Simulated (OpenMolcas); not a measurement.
**[B2H4O2]− (SMILES [BH2-]B(O)O) at UM06-L/pc-1 (RICD fitting)**

Wanted: energy and forces of [B2H4O2]−. 

Program for the calculation: OpenMolcas 26.06.

1 further run of the same task is left out (set aside as unsound or not needed).

### 1 The structure to begin with

[B2H4O2]− has 8 atoms, charge -1, and is taken as a doublet. As SMILES, `[BH2-]B(O)O`. The B1–H5 distance was set to 2.451 Å, away from the relaxed value. At this shape a bond of the SMILES string is far longer than usual.

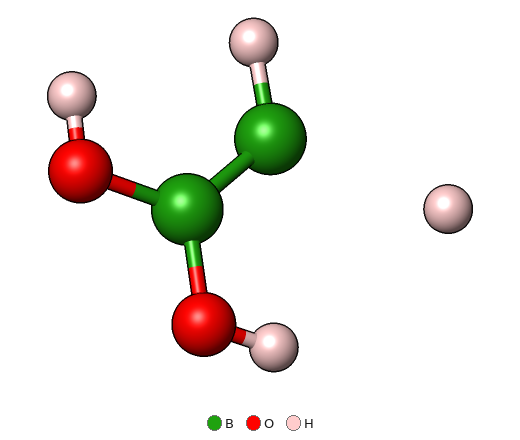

The structure, seen from a chosen angle (boron green, oxygen red, hydrogen pink).

### 2 Energy and gradient at UM06-L/pc-1 (RICD fitting)

calc.input

```
>>> EXPORT MOLCAS_PRINT=2

&GATEWAY
  XBAS
  B.pc-1
  O.pc-1
  H.pc-1
  End of Basis
  ZMAT
  B1
  B2 1 1.583082
  O3 2 1.46384 1 125.90499
  O4 2 1.463569 3 108.17491 1 179.88945
  H5 1 2.4508 2 124.0719 4 -179.98804
  H6 1 1.225447 2 124.04322 4 0.09151
  H7 3 0.954998 2 106.4645 4 179.98656
  H8 4 0.95513 2 106.48882 3 -179.97792
  End of ZMAT
  RICD

&SEWARD

&SCF
  UHF
  CHARGE=-1
  SPIN=2
  KSDFT=M06L
  PRORBITALS=1 1

&ALASKA
```

Started as:

```bash
$ export MOLCAS_MEM=1860
$ pymolcas calc.input > calc.log
```

What it wrote:

```text
--- Start Module: gateway ---
[...]
--- Stop Module: gateway /rc=_RC_ALL_IS_WELL_ ---
[...]
      Basis functions           76
[...]
--- Start Module: scf ---
[...]
       Convergence after  23 Iterations
[...]
::    Total KS-DFT energy                            -202.4559370991
[...]
      Total spin, S                                     0.5514847757
[...]
      Total electronic charge=   31.000000
      Total            charge=   -1.000000
[...]
      Dipole Moment (debye):
      Origin of the operator (angstrom)=    0.0177   -0.0007    1.6748
                   X= -3.5315E+00               Y= -6.1623E-03               Z=  5.8117E+00           Total=  6.8006E+00
      Center of Charge (angstrom)
[...]
--- Stop Module: scf /rc=_RC_ALL_IS_WELL_ ---
[...]
--- Start Module: alaska ---
[...]
 *              Molecular gradients               *
 **************************************************
  Irreducible representation: a
 ------------------------------------------------------------------------------------------
                              X                       Y                       Z
 ------------------------------------------------------------------------------------------
  B1               -2.15638378774179E-02   -4.97770281955145E-05    4.39086516358218E-02
  B2               -2.20872513706604E-02    3.74991212820971E-05   -2.23926764291740E-02
  O3                1.00699769528477E-01    2.02335096411524E-04   -1.13874860880074E-01
  O4               -9.63624970902854E-02   -3.01191954636439E-05   -1.07097147572361E-01
  H5                2.03383685295686E-02    3.59657334614979E-05   -1.57737078541580E-02
  H6                1.87745905696950E-02   -2.44569237822703E-06    2.78973755841234E-02
  H7               -1.26245671441292E-01   -2.49787583047258E-04    9.45884000445059E-02
  H8                1.26446529151908E-01    5.63295479298165E-05    9.27439654713926E-02
[...]
--- Stop Module: alaska /rc=_RC_ALL_IS_WELL_ ---
[...]
```

It took 34 s on 1 thread of Arm Neoverse N1, shared host; peak memory 0.25 GiB.

### 3 Results

At UM06-L/pc-1 (RICD fitting):

| quantity | value |
| --- | --- |
| total energy | -202.45594 Eh |
| HOMO energy (highest over α and β) | 0.79 eV |
| LUMO energy (lowest over α and β) | 2.52 eV |
| ⟨S²⟩ | 0.856 |

What this shows: This program's gradients are faulty for this kind of reference, so any forces in the log can't be trusted; the energy can. ⟨S²⟩ is 0.86 where a pure doublet has 0.75: the reference is spin-contaminated. Mulliken charges run from -0.49 on O3 to +0.49 on B2; they depend strongly on the basis. The HOMO lies at positive energy, 0.79 eV, as semi-local functionals often give for anions; only total energies tell whether the electron is bound.
